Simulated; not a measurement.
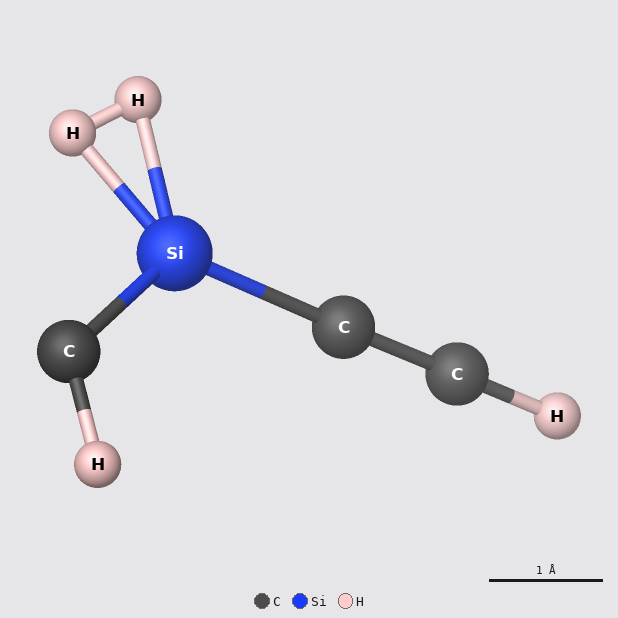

The structure as it stands in the input.

Input file:

```yaml
crystal:
  periodic: [false, false, false]
  atoms:
    - {symbol: C, position_ang: [1.350319, 1.941584, -0.636620]}
    - {symbol: C, position_ang: [0.714069, 1.056974, -0.116988]}
    - {symbol: Si, position_ang: [-0.226591, -0.244847, 0.696343]}
    - {symbol: C, position_ang: [-0.987892, -1.504806, -0.148152]}
    - {symbol: H, position_ang: [1.911075, 2.720264, -1.101385]}
    - {symbol: H, position_ang: [-0.267835, -0.105307, 2.163278]}
    - {symbol: H, position_ang: [-0.945685, -1.589680, -1.227172]}
    - {symbol: H, position_ang: [-0.810188, -0.485482, 1.968313]}
basis:
  gaussian: {orbitals: def2-SVP}
hamiltonian: {xc: pbe, dispersion: d4}
relax: {f_tol: 0.03, max_steps: 250}
```

Command:

```sh
dft run in.yaml --threads 2 --pin off --events-out ev --progress --plain --max-ram 4352MiB
```

Result (its end):

```
mean field -11033.95570455 eV, -405.4903930586 hartree, gradient 6.6e-6 eV, S^2 0.000000; 1 other end points of the search recorded, 0 dependent functions left out
the calculation of the forces begins
reference -11033.95573934 eV, -405.4903943368 hartree; 18, 18 occupied and 62, 62 virtual orbitals, 902 factors
Total energy: -11034.10129081 eV, -405.4957432547 hartree
Atom 0 at     1.618142     2.304414    -0.905175 Å, force     0.001827     0.001544     0.004052 eV/Å
Atom 1 at     0.967209     1.258266    -0.886298 Å, force     0.001816     0.002681    -0.006467 eV/Å
Atom 2 at     0.059254    -0.273943    -1.077051 Å, force     0.001159     0.004585     0.009161 eV/Å
Atom 3 at    -0.776115    -1.271660    -0.045286 Å, force    -0.005474    -0.010161    -0.004099 eV/Å
Atom 4 at     2.185437     3.226796    -0.887206 Å, force    -0.003010    -0.004562    -0.002652 eV/Å
Atom 5 at    -0.899905    -0.642331     2.296352 Å, force     0.001519     0.000409    -0.006297 eV/Å
Atom 6 at    -1.365946    -2.193020     0.047851 Å, force     0.003677     0.005726    -0.000535 eV/Å
Atom 7 at    -1.050803    -0.619822     3.054430 Å, force    -0.001515    -0.000223     0.006837 eV/Å
Dipole moment:     0.207263     0.262971    -0.210099 e Å
```

The run behind this (8 atoms in its input) took 28 s (wall time) on 2 threads of Arm Neoverse V2. The host was shared with other jobs. The program was a development build.
